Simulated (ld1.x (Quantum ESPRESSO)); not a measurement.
**A TM potential for Cr, from input to tests**

Do these settings give a usable potential? It is generated, then checked for transferability, scattering, ghosts and hardness.

The numbers are computed with ld1.x (Quantum ESPRESSO) 7.5 (PBE, scalar-relativistic, spin-unpolarised reference atom).

## (1) The atom and the settings

The settings as typed:

```json
{
  "element": "chromium (Cr, Z = 24)",
  "type": "norm-conserving Troullier–Martins (Kleinman–Bylander form)",
  "frozen core": "[Ne]",
  "valence charge": "14",
  "reference configuration": "3s2 3p6 3d5 4s0.5 4p0.5",
  "partial waves": "3p (bound): rc 1.30 bohr; 3d (bound): rc 1.15 bohr; 3s (bound): rc 0.95 bohr",
  "occupied shells without a wave": "4p, 4s",
  "local potential": "the s channel",
  "core correction": "not asked for"
}
```

An earlier all-electron run gives the scale for the radii.

All-electron outer shells of the reference configuration (PBE, scalar-relativistic, ld1.x):

| shell | level (eV) | outermost node (bohr) | outermost maximum (bohr) |
| --- | --- | --- | --- |
| 2s | -667.81 | 0.09 | 0.24 |
| 2p | -561.37 | – | 0.20 |
| 3s | -74.72 | 0.36 | 0.78 |
| 3p | -46.18 | 0.33 | 0.80 |
| 4s | -4.51 | 1.12 | 2.71 |
| 3d | -3.62 | – | 0.84 |
| 4p | -1.39 | 1.25 | 3.85 |

## (2) Generation

Cr.in reads:

```
 &input
   title='Cr', zed=24., rel=1, dft='PBE', iswitch=3,
   config='[Ar] 3d5 4s0.5 4p0.5',
   nld=3, rlderiv=1.40, eminld=-7.0, emaxld=5.0, deld=0.02
 /
 &inputp
   pseudotype=2, tm=.true., lloc=0,
   nlcc=.false.,
   file_pseudopw='Cr.UPF', file_wfcaegen='ae.wfc', file_wfcncgen='nc.wfc', file_beta='beta', file_chi='chi'
 /
3
3P  2  1   6.00   0.00  1.30  1.30  0.0
3D  3  2   5.00   0.00  1.15  1.15  0.0
3S  1  0   2.00   0.00  0.95  0.95  0.0
 &test
   configts(1)='3s2 3p6 3d5 4s0.5 4p0.5'
 /
```

Started as:

```console
$ ld1.x < Cr.in > Cr.out
```

What the program wrote to Cr.out (without the banner and most projector matrices):

```text
     Program LD1 v.7.5
     --------------------------- All-electron run ----------------------------

     Cr
     scalar relativistic calculation

     atomic number is 24.00
     dft =PBE   lsd =0 sic =0 latt =0  beta=0.20 tr2=1.0E-14
     Exchange-correlation= PBE
                           (   1   4   3   4   0   0   0)
     mesh =1183 r(mesh) =  99.18097 a.u. xmin = -7.00 dx = 0.01250
     1 Ry =  13.60569312 eV, c = 137.03599908

     n l     nl                  e(Ry)          e(Ha)          e(eV)
     1 0     1S 1( 2.00)      -432.2966      -216.1483     -5881.6954
     2 0     2S 1( 2.00)       -49.0831       -24.5416      -667.8099
     2 1     2P 1( 6.00)       -41.2597       -20.6299      -561.3674
     3 0     3S 1( 2.00)        -5.4915        -2.7458       -74.7160
     3 1     3P 1( 6.00)        -3.3939        -1.6970       -46.1769
     3 2     3D 1( 5.00)        -0.2662        -0.1331        -3.6224
     4 0     4S 1( 0.50)        -0.3315        -0.1658        -4.5104
     4 1     4P 1( 0.50)        -0.1019        -0.0509        -1.3861

     final scf error:  2.7E-15 reached in  27 iterations

     Etot =   -2100.945679 Ry,   -1050.472840 Ha,  -28584.822180 eV

     Ekin =    2122.213263 Ry,    1061.106631 Ha,   28874.182395 eV
     Encl =   -5012.512885 Ry,   -2506.256442 Ha,  -68198.712087 eV
     Eh   =     886.538850 Ry,     443.269425 Ha,   12061.975539 eV
     Exc  =     -97.184907 Ry,     -48.592454 Ha,   -1322.268028 eV

     normalization and overlap integrals

     s(1S/1S) =  1.000000  <r> =   0.0636  <r2> =    0.0054  r(max) =   0.0417
     s(2S/2S) =  1.000000  <r> =   0.2931  <r2> =    0.1015  r(max) =   0.2428
     s(2P/2P) =  1.000000  <r> =   0.2598  <r2> =    0.0831  r(max) =   0.1988
     s(3S/3S) =  1.000000  <r> =   0.9022  <r2> =    0.9407  r(max) =   0.7764
     s(3P/3P) =  1.000000  <r> =   0.9664  <r2> =    1.1043  r(max) =   0.7961
     s(3D/3D) =  1.000000  <r> =   1.4911  <r2> =    3.1776  r(max) =   0.8369
     s(4S/4S) =  1.000000  <r> =   3.3853  <r2> =   13.3715  r(max) =   2.7100
     s(4P/4P) =  1.000000  <r> =   5.1050  <r2> =   31.3266  r(max) =   3.8457

     ------------------------ End of All-electron run ------------------------

     --------------------- Generating NC pseudopotential ---------------------

      Generating local pot.: lloc=0, matching radius rcloc =   0.9500

      Wfc   3P  rcut= 1.313  Using Troullier-Martins method

      Wfc   3D  rcut= 1.158  Using Troullier-Martins method

     ------------------- End of pseudopotential generation -------------------

     [... the all-electron block is printed once more ...]


     Computing logarithmic derivative in   1.40595
     Computing logarithmic derivative in   1.40595
     Computing the partial wave expansion
       no projector for channel:   0
     R is outside the sphere for l=    1 j= 0.00
     R is outside the sphere for l=    2 j= 0.00

     ---------------------- Testing the pseudopotential ----------------------

     Cr
     scalar relativistic calculation

     atomic number is 24.00   valence charge is 14.00
     dft =PBE   lsd =0 sic =0 latt =0  beta=0.20 tr2=1.0E-14
     mesh =1183 r(mesh) =  99.18097 xmin = -7.00 dx = 0.01250

     n l     nl             e AE (Ry)        e PS (Ry)    De AE-PS (Ry)
     1 0     3S   1( 2.00)       -5.49152       -5.49163        0.00011
     2 1     3P   1( 6.00)       -3.39394       -3.39396        0.00002
     3 2     3D   1( 5.00)       -0.26624       -0.26623       -0.00001
     2 0     4S   1( 0.50)       -0.33151       -0.33496        0.00345
     3 1     4P   1( 0.50)       -0.10187       -0.10238        0.00051

     eps = 3.7E-15  iter = 21

     Etot =   -2100.945679 Ry,   -1050.472840 Ha,  -28584.822180 eV
     Etotps =  -172.850599 Ry,     -86.425299 Ha,   -2351.752204 eV

     Ekin =      86.370552 Ry,      43.185276 Ha,    1175.131232 eV
     Encl =    -358.171285 Ry,    -179.085643 Ha,   -4873.168594 eV
     Ehrt =     145.869808 Ry,      72.934904 Ha,    1984.659839 eV
     Ecxc =     -19.713455 Ry,      -9.856728 Ha,    -268.215224 eV
     Epseu=     -27.206218 Ry,     -13.603109 Ha,    -370.159456 eV

     ---------------------- End of pseudopotential test ----------------------
```

Run time: 2 s. Hardware: 1 thread of Neoverse-V2, shared host. (Generation and the later configuration tests together.)

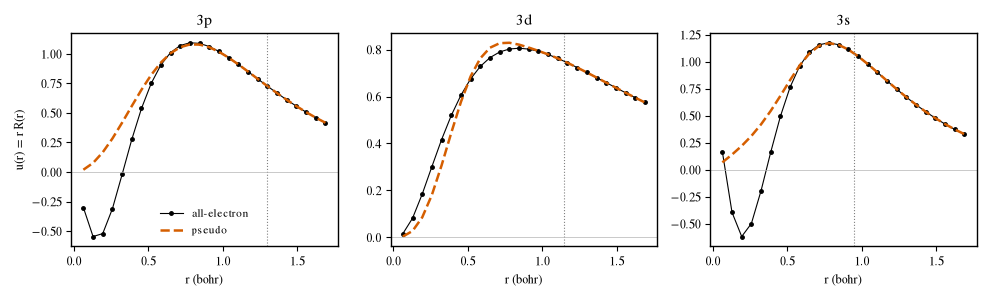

Bound waves of the atom and their pseudo partners (3p, 3d, 3s), with the matching radii dotted. The curves join 26 sampled radii, too few to resolve the innermost nodes.

## (3) Transferability test

Cr.test.in reads:

```
 &input
   title='Cr', zed=24., rel=1, dft='PBE', iswitch=2,
   config='[Ar] 3d5 4s0.5 4p0.5'
 /
 &test
   file_pseudo='Cr.UPF', nconf=8,
   configts(1)='3s2 3p6 3d5 4s0.5 4p0.5',
   configts(2)='3s2 3p6 3d5 4s1 4p0',
   configts(3)='3s2 3p6 3d5 4s0 4p0',
   configts(4)='3s2 3p6 3d4 4s0 4p0',
   configts(5)='3s2 3p6 3d5 4s0.5 4p0',
   configts(6)='3s2 3p6 3d5 4s0 4p1',
   configts(7)='3s2 3p5 3d5 4s1 4p0',
   configts(8)='3s2 3p6 3d4 4s1 4p1'
 /
```

Started as:

```console
$ ld1.x < Cr.test.in > Cr.test.out
```

Cr.test.out, the pseudopotential blocks:

```text
     ---------------------- Testing the pseudopotential ----------------------

     Cr
     scalar relativistic calculation

     atomic number is 24.00   valence charge is 14.00
     dft =PBE   lsd =0 sic =0 latt =0  beta=0.20 tr2=1.0E-14
     mesh =1183 r(mesh) =  99.18097 xmin = -7.00 dx = 0.01250

     n l     nl             e AE (Ry)        e PS (Ry)    De AE-PS (Ry)
     1 0     3S   1( 2.00)       -5.49152       -5.49163        0.00011
     2 1     3P   1( 6.00)       -3.39394       -3.39396        0.00002
     3 2     3D   1( 5.00)       -0.26624       -0.26623       -0.00001
     2 0     4S   1( 0.50)       -0.33151       -0.33496        0.00345
     3 1     4P   1( 0.50)       -0.10187       -0.10238        0.00051

     eps = 3.9E-15  iter = 21

     Etot =   -2100.945679 Ry,   -1050.472840 Ha,  -28584.822180 eV
     Etotps =  -172.850599 Ry,     -86.425299 Ha,   -2351.752204 eV

     Ekin =      86.370552 Ry,      43.185276 Ha,    1175.131232 eV
     Encl =    -358.171285 Ry,    -179.085643 Ha,   -4873.168594 eV
     Ehrt =     145.869808 Ry,      72.934904 Ha,    1984.659839 eV
     Ecxc =     -19.713455 Ry,      -9.856728 Ha,    -268.215224 eV
     Epseu=     -27.206218 Ry,     -13.603109 Ha,    -370.159456 eV

     ---------------------- End of pseudopotential test ----------------------

     ---------------------- Testing the pseudopotential ----------------------

     Cr
     [...]
     n l     nl             e AE (Ry)        e PS (Ry)    De AE-PS (Ry)
     1 0     3S   1( 2.00)       -5.43824       -5.43781       -0.00043
     2 1     3P   1( 6.00)       -3.33999       -3.33953       -0.00046
     3 2     3D   1( 5.00)       -0.21409       -0.21357       -0.00052
     2 0     4S   1( 1.00)       -0.29450       -0.29756        0.00306
     3 1     4P   1( 0.00)       -0.07265       -0.07295        0.00030

     eps = 9.2E-15  iter = 18

     Etot =   -2101.058399 Ry,   -1050.529200 Ha,  -28586.355814 eV
     Etotps =  -172.964757 Ry,     -86.482379 Ha,   -2353.305412 eV
     dEtot_ae =      -0.112720 Ry
     dEtot_ps =      -0.114159 Ry,   Delta E=       0.001439 Ry

     [...]
     ---------------------- End of pseudopotential test ----------------------

     ---------------------- Testing the pseudopotential ----------------------

     Cr
     [...]
     n l     nl             e AE (Ry)        e PS (Ry)    De AE-PS (Ry)
     1 0     3S   1( 2.00)       -5.95220       -5.95395        0.00175
     2 1     3P   1( 6.00)       -3.85684       -3.85836        0.00151
     3 2     3D   1( 5.00)       -0.72577       -0.72747        0.00171
     2 0     4S   1( 0.00)       -0.73147       -0.73681        0.00535  !
     3 1     4P   1( 0.00)       -0.44104       -0.44282        0.00178

     eps = 2.7E-16  iter = 18

     Etot =   -2100.551196 Ry,   -1050.275598 Ha,  -28579.454958 eV
     Etotps =  -172.453352 Ry,     -86.226676 Ha,   -2346.347390 eV
     dEtot_ae =       0.394484 Ry
     dEtot_ps =       0.397246 Ry,   Delta E=      -0.002763 Ry

     [...]
     ---------------------- End of pseudopotential test ----------------------

     ---------------------- Testing the pseudopotential ----------------------

     Cr
     [...]
     n l     nl             e AE (Ry)        e PS (Ry)    De AE-PS (Ry)
     1 0     3S   1( 2.00)       -6.99316       -6.99625        0.00309
     2 1     3P   1( 6.00)       -4.88474       -4.88784        0.00310
     3 2     3D   1( 4.00)       -1.67988       -1.68208        0.00220
     2 0     4S   1( 0.00)       -1.37009       -1.37903        0.00894  !
     3 1     4P   1( 0.00)       -0.98872       -0.99244        0.00372

     eps = 5.0E-16  iter = 16

     Etot =   -2099.371357 Ry,   -1049.685678 Ha,  -28563.402430 eV
     Etotps =  -171.271480 Ry,     -85.635740 Ha,   -2330.267199 eV
     dEtot_ae =       1.574323 Ry
     dEtot_ps =       1.579119 Ry,   Delta E=      -0.004796 Ry

     [...]
     ---------------------- End of pseudopotential test ----------------------

     ---------------------- Testing the pseudopotential ----------------------

     Cr
     [...]
     n l     nl             e AE (Ry)        e PS (Ry)    De AE-PS (Ry)
     1 0     3S   1( 2.00)       -5.67991       -5.68041        0.00050
     2 1     3P   1( 6.00)       -3.58319       -3.58357        0.00038
     3 2     3D   1( 5.00)       -0.45608       -0.45654        0.00046
     2 0     4S   1( 0.50)       -0.50443       -0.50855        0.00411
     3 1     4P   1( 0.00)       -0.24687       -0.24781        0.00094

     eps = 6.8E-15  iter = 23

     Etot =   -2100.859459 Ry,   -1050.429729 Ha,  -28583.649091 eV
     Etotps =  -172.764006 Ry,     -86.382003 Ha,   -2350.574054 eV
     dEtot_ae =       0.086220 Ry
     dEtot_ps =       0.086592 Ry,   Delta E=      -0.000372 Ry

     [...]
     ---------------------- End of pseudopotential test ----------------------

     ---------------------- Testing the pseudopotential ----------------------

     Cr
     [...]
     n l     nl             e AE (Ry)        e PS (Ry)    De AE-PS (Ry)
     1 0     3S   1( 2.00)       -5.54083       -5.54149        0.00066
     2 1     3P   1( 6.00)       -3.44382       -3.44433        0.00051
     3 2     3D   1( 5.00)       -0.31390       -0.31440        0.00050
     2 0     4S   1( 0.00)       -0.36372       -0.36752        0.00380
     3 1     4P   1( 1.00)       -0.12692       -0.12761        0.00069

     eps = 6.4E-15  iter = 19

     Etot =   -2100.829013 Ry,   -1050.414507 Ha,  -28583.234856 eV
     Etotps =  -172.732406 Ry,     -86.366203 Ha,   -2350.144110 eV
     dEtot_ae =       0.116666 Ry
     dEtot_ps =       0.118193 Ry,   Delta E=      -0.001527 Ry

     [...]
     ---------------------- End of pseudopotential test ----------------------

     ---------------------- Testing the pseudopotential ----------------------

     Cr
     [...]
     n l     nl             e AE (Ry)        e PS (Ry)    De AE-PS (Ry)
     1 0     3S   1( 2.00)       -6.40541       -6.40308       -0.00233
     2 1     3P   1( 5.00)       -4.29397       -4.29059       -0.00338
     3 2     3D   1( 5.00)       -1.08328       -1.08313       -0.00015
     2 0     4S   1( 1.00)       -0.84954       -0.85491        0.00537  !
     3 1     4P   1( 0.00)       -0.52202       -0.52308        0.00106

     eps = 9.9E-15  iter = 18

     Etot =   -2097.272263 Ry,   -1048.636131 Ha,  -28534.842803 eV
     Etotps =  -169.179631 Ry,     -84.589816 Ha,   -2301.806147 eV
     dEtot_ae =       3.673416 Ry
     dEtot_ps =       3.670967 Ry,   Delta E=       0.002449 Ry

     [...]
     ---------------------- End of pseudopotential test ----------------------

     ---------------------- Testing the pseudopotential ----------------------

     Cr
     [...]
     n l     nl             e AE (Ry)        e PS (Ry)    De AE-PS (Ry)
     1 0     3S   1( 2.00)       -5.84193       -5.84012       -0.00181
     2 1     3P   1( 6.00)       -3.73309       -3.73160       -0.00149
     3 2     3D   1( 4.00)       -0.54691       -0.54442       -0.00249
     2 0     4S   1( 1.00)       -0.42770       -0.43161        0.00391
     3 1     4P   1( 1.00)       -0.15520       -0.15557        0.00037

     eps = 9.8E-16  iter = 18

     Etot =   -2100.800717 Ry,   -1050.400359 Ha,  -28582.849872 eV
     Etotps =  -172.708808 Ry,     -86.354404 Ha,   -2349.823038 eV
     dEtot_ae =       0.144962 Ry
     dEtot_ps =       0.141791 Ry,   Delta E=       0.003171 Ry

     [...]
     ---------------------- End of pseudopotential test ----------------------
```

Energies count from the reference configuration 3s2 3p6 3d5 4s0.5 4p0.5; the error is all-electron less pseudo. The frozen-core shift comes from a second all-electron run, not shown, with the core orbitals held at their reference shape; it is that run's ΔE less the relaxed one.

| valence configuration | charge | ΔE all-electron (eV) | error AE − PS (meV) | frozen-core shift (meV) |
| --- | --- | --- | --- | --- |
| 3s2 3p6 3d5 4s1 4p0 | 0 | -1.534 | +20 | -0.2 |
| 3s2 3p6 3d5 4s0 4p0 | +1 | 5.367 | -38 | +0.8 |
| 3s2 3p6 3d4 4s0 4p0 | +2 | 21.420 | -65 | -0.8 |
| 3s2 3p6 3d5 4s0.5 4p0 | +0.5 | 1.173 | -5.1 | +0.2 |
| 3s2 3p6 3d5 4s0 4p1 | 0 | 1.587 | -21 | +0.3 |
| 3s2 3p5 3d5 4s1 4p0 | +1 | 49.979 | +33 | +13 |
| 3s2 3p6 3d4 4s1 4p1 | 0 | 1.972 | +43 | -2.0 |

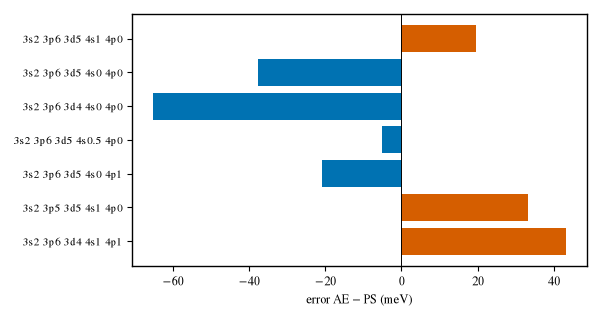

Error of the potential in each test configuration.

## (4) Logarithmic derivatives

Taken from the files of the generation run. The phase is arctan(r·u′/u) with u = r·R, unwrapped, with energies in Ry. A pole is an energy at which the radial function vanishes at the test radius. The pseudo phase is shifted by a multiple of π to meet the all-electron one at the reference energy. Levels narrower than the energy grid can be missing from the poles. The last column is the largest difference on the grid between −1 and +1 Ry.

| channel | radius (bohr) | reference (Ry) | poles AE | poles PS | window around the reference with phases within 0.05 rad (Ry) | largest difference near zero (rad) |
| --- | --- | --- | --- | --- | --- | --- |
| s | 1.41 | -5.49 | -3.92 | -3.93 | below 3.8 | 0.008 |
| p | 1.41 | -3.39 | -1.52 | -1.53 | the whole range | 0.004 |
| d | 1.41 | -0.27 | 2.01 | 2.03 | the whole range | 0.001 |

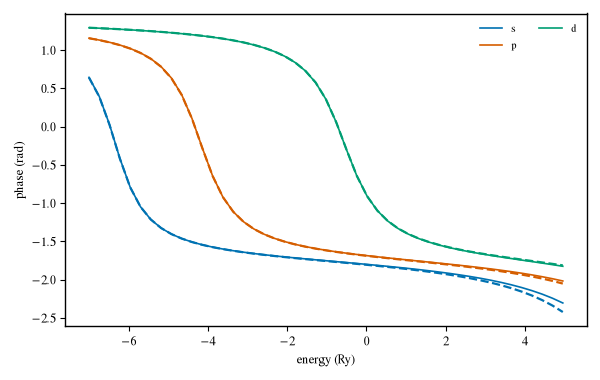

Phases by channel: all-electron solid, pseudo dashed.

## (5) Plane-wave convergence, by spherical Bessel functions

A separate test, outside the generator: the pseudo-atom's Hamiltonian at the reference potential is diagonalised in spherical Bessel functions j_l(qr) that vanish at 20 bohr, with q² up to the cutoff.

All-electron valence levels (Ry): 3p -3.3939, 4p -0.1019, 3d -0.2662, 3s -5.4915, 4s -0.3315. The lowest levels of each channel (Ry) by cutoff; the last column sums, over occupied levels, occupation times the distance from the level at 400 Ry. A positive value at high cutoff is not a bound level.

| cutoff (Ry) | p #1 | p #2 | d #1 | s #1 | s #2 | f #1 | Σ f·Δε (mRy) |
| --- | --- | --- | --- | --- | --- | --- | --- |
| 8 | -1.5315 | -0.0486 | 0.0262 | -4.7448 | -0.2774 | 0.0852 | 14186.1 |
| 15 | -2.6082 | -0.0770 | 0.0253 | -4.8414 | -0.2944 | 0.0852 | 7505.1 |
| 25 | -3.1960 | -0.0946 | 0.0236 | -4.9788 | -0.2997 | 0.0852 | 3684.1 |
| 40 | -3.3764 | -0.1014 | 0.0175 | -5.3186 | -0.3211 | 0.0852 | 1877.1 |
| 55 | -3.3931 | -0.1023 | -0.0163 | -5.4456 | -0.3312 | 0.0852 | 1348.8 |
| 80 | -3.3936 | -0.1023 | -0.1538 | -5.4678 | -0.3336 | 0.0852 | 612.6 |
| 110 | -3.3939 | -0.1023 | -0.2504 | -5.4754 | -0.3339 | 0.0852 | 112.5 |
| 160 | -3.3940 | -0.1023 | -0.2661 | -5.4901 | -0.3348 | 0.0852 | 4.0 |
| 230 | -3.3940 | -0.1023 | -0.2662 | -5.4910 | -0.3349 | 0.0852 | 1.6 |
| 260 | -3.3940 | -0.1023 | -0.2662 | -5.4913 | -0.3349 | 0.0852 | 0.7 |
| 350 | -3.3940 | -0.1023 | -0.2662 | -5.4916 | -0.3350 | 0.0852 | 0.0 |
| 400 | -3.3940 | -0.1023 | -0.2662 | -5.4916 | -0.3350 | 0.0852 | 0.0 |

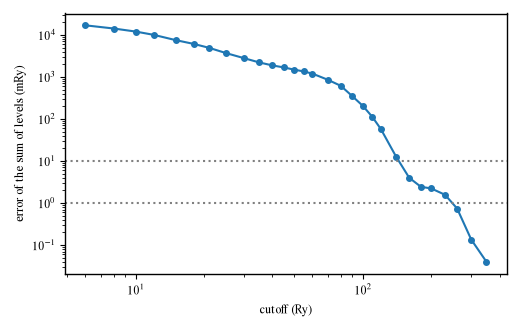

Occupation-weighted error of the valence levels against the cutoff; the dotted lines mark 10 and 1 mRy.

The sum stays within 10 mRy from 160 Ry and within 1 mRy from 260 Ry. The sum leaves out empty levels, which can need more. Ghost test: no level below the all-electron spectrum of its channel (p, d, s, f tested).

## (6) Outcome

| quantity | value |
| --- | --- |
| cutoffs for 10 and 1 mRy, occupied levels | 160 Ry and 260 Ry |
| bound ghosts | none found |
| largest miss of a reference level | 47 meV (4s) |
| largest test error (AE − PS) | -65 meV, for 3s2 3p6 3d4 4s0 4p0 |
| largest phase difference near zero energy, channels read | 0.008 rad |

Already in the reference configuration the 4s level is off by 47 meV; it has no partial wave or projector of its own. By total energies transferability is fair: the largest error is 65 meV on 21.4 eV, for 3s2 3p6 3d4 4s0 4p0. Freezing the core alone would shift it much less, so the error comes from the pseudisation. The potential is very hard: the looser tolerance needs 160 Ry. The slowest occupied level is 3s: taken alone it needs 180 Ry to come within 1 mRy, against 140 Ry for 3d. No bound ghost shows below the valence levels. Near zero energy the phases of the channels with partial waves agree within 0.008 rad.
